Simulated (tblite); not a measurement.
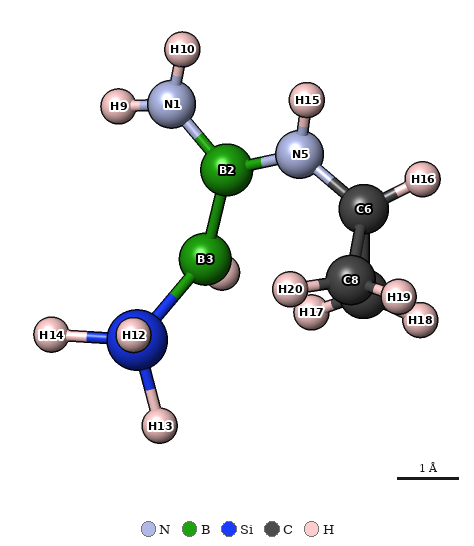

Figure 1. The structure as given in the input (ball-and-stick view, seen at a tilt; atoms are numbered from 1 in the order of the input).

# Frequency calculation, with input and output: C₃H₁₂B₂N₂Si

- system: C₃H₁₂B₂N₂Si
- method: GFN2-xTB harmonic vibrations, gas phase (tblite 0.8.0)

It belongs to a series of runs on one base structure; here: C replaced by Si.

**The program's output**
```
mode    cm-1     km/mol
  1      43.0      0.33
  2      69.3      0.13
  3      88.2      0.42
  4     113.6      1.06
  5     119.1      0.44
  6     155.5     15.34
  7     268.9      2.88
  8     306.2      1.90
  9     393.2     25.40
 10     411.4     98.91
 11     420.7     22.65
 12     427.6     41.12
 13     476.1     32.97
 14     494.3      4.99
 15     541.8     18.10
 16     554.4    148.77
 17     645.2     34.76
 18     665.7     44.14
 19     752.7      2.65
 20     796.2      2.09
 21     809.3     32.39
 22     817.4    213.67
 23     832.5    369.33
 24     843.5      3.52
 25     854.8    210.29
 26     899.0      9.14
 27     944.8     22.99
 28     965.6      0.99
 29    1025.7      0.60
 30    1055.8      1.37
 31    1074.0      2.54
 32    1088.9      1.44
 33    1131.2     41.51
 34    1148.7      1.43
 35    1235.7     77.54
 36    1248.3     57.55
 37    1292.3     41.03
 38    1375.2    102.19
 39    1398.1    184.95
 40    1417.2      1.70
 41    1473.3     11.83
 42    1548.2     64.08
 43    2138.5    512.71
 44    2144.2    492.83
 45    2158.0    147.41
 46    2559.6    137.44
 47    2981.2     46.56
 48    3033.1     97.36
 49    3080.9     24.12
 50    3086.9     31.55
 51    3111.1     52.30
 52    3417.6     14.07
 53    3483.8      7.68
 54    3550.1      4.20
```

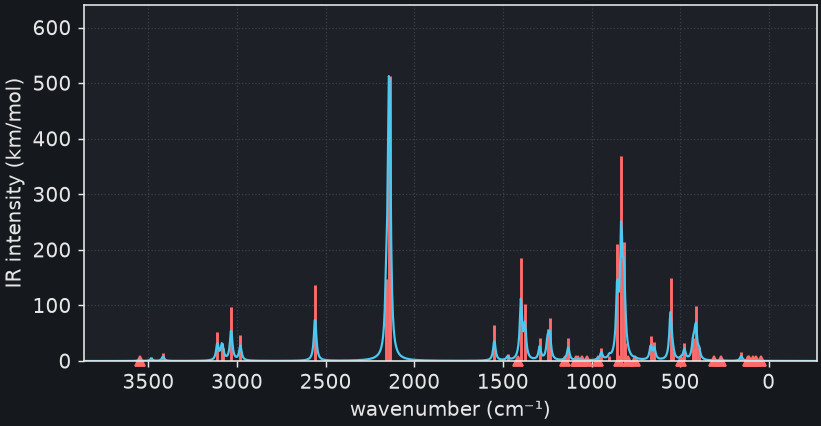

Figure 2. Harmonic infrared spectrum, unscaled: sticks (degenerate modes added up, dark ones marked on the axis) with a Lorentzian envelope of 16 cm⁻¹ full width, scaled to the tallest stick. 54 modes from 43 to 3550 cm⁻¹, none imaginary. The strongest line is at 2138 cm⁻¹ (513 km/mol).

This output came from the following input.

**Input**
```
{"job": {"kind": "ir", "xc": "GFN2-xTB", "basis": "xTB"}, "charge": 0, "multiplicity": 1}
N     -0.582313    -2.606081     0.540246
B     -0.310352    -1.218865     0.566416
B     -1.487117    -0.100279     0.206504
Si    -1.939606     0.371008    -1.643226
N      1.025621    -0.866259     0.890829
C      1.617017     0.426917     0.919534
C      0.794824     1.652864     0.688929
C      1.796516     1.230281    -0.346760
H     -1.487665    -2.992748     0.347381
H      0.104414    -3.311216     0.748780
H     -2.199457     0.321694     1.047252
H     -0.885903     0.151129    -2.654421
H     -2.326737     1.780266    -1.860437
H     -3.088434    -0.408928    -2.145249
H      1.705024    -1.600073     1.032323
H      2.413460     0.509831     1.655527
H     -0.252312     1.509515     0.453136
H      0.993977     2.532702     1.282459
H      2.691839     1.821051    -0.470316
H      1.412055     0.807871    -1.261944
```

The first line tells a small driver script what to run in tblite; the rest is the geometry in Å.

Command:
```bash
OMP_NUM_THREADS=1 python <driver script> task.json out
```

**Key numbers**

- outcome: converged
- total energy: −613.9892 eV
- zero-point energy: 95.7350 kcal/mol
- hardware: 1 CPU thread, shared host
- wall time: 1.3 s
- peak memory: 0.18 GiB

Hardware: one thread of Arm Neoverse N1. The machine was shared with other jobs.
